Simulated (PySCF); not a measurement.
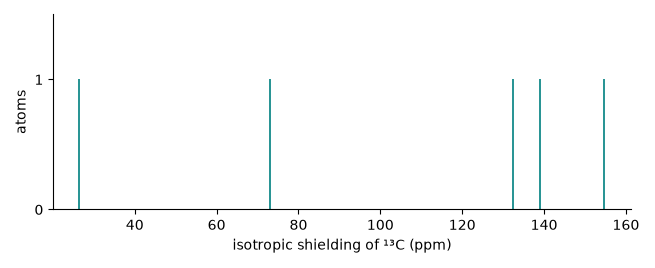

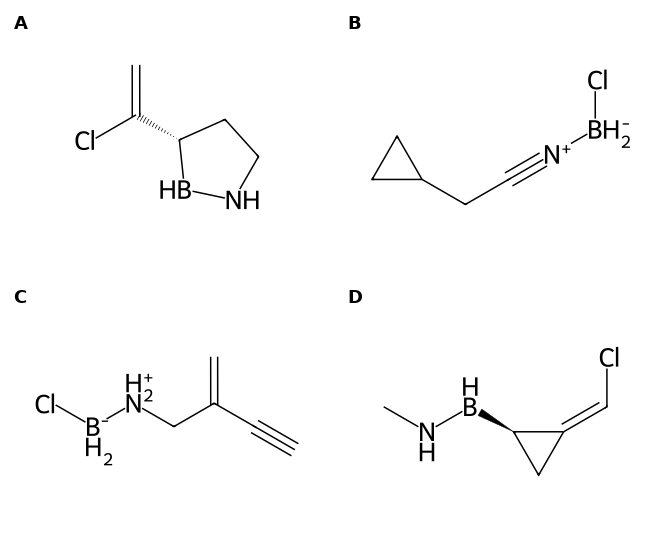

The sticks are computed shieldings of one of the molecules, for one fixed geometry (GFN2-xTB) with near-equal lines merged to their mean. Low shielding means a high chemical shift. Method: GIAO PBE0/pcSseg-1 NMR shielding, non-relativistic, gas phase (PySCF 2.14.0).

> Match the spectrum to a structure.

A, `C=C(Cl)[C@H]1BNCC1`. Its 5 C atoms give lines at 26.5, 73.1, 132.5, 139.0, 154.7 ppm.

The geometry is semi-empirical. Around B such bond lengths and angles can be off by a tenth of an ångström or more and by several degrees, and values that hang on the shape move with them.

Cost: 4 timed runs behind this (PBE0/pcSseg-1 NMR shielding; inputs of 17 atoms) took 27 to 35 s of wall time each, on one thread of Arm Neoverse V1. The hosts were shared, so the times are rough.
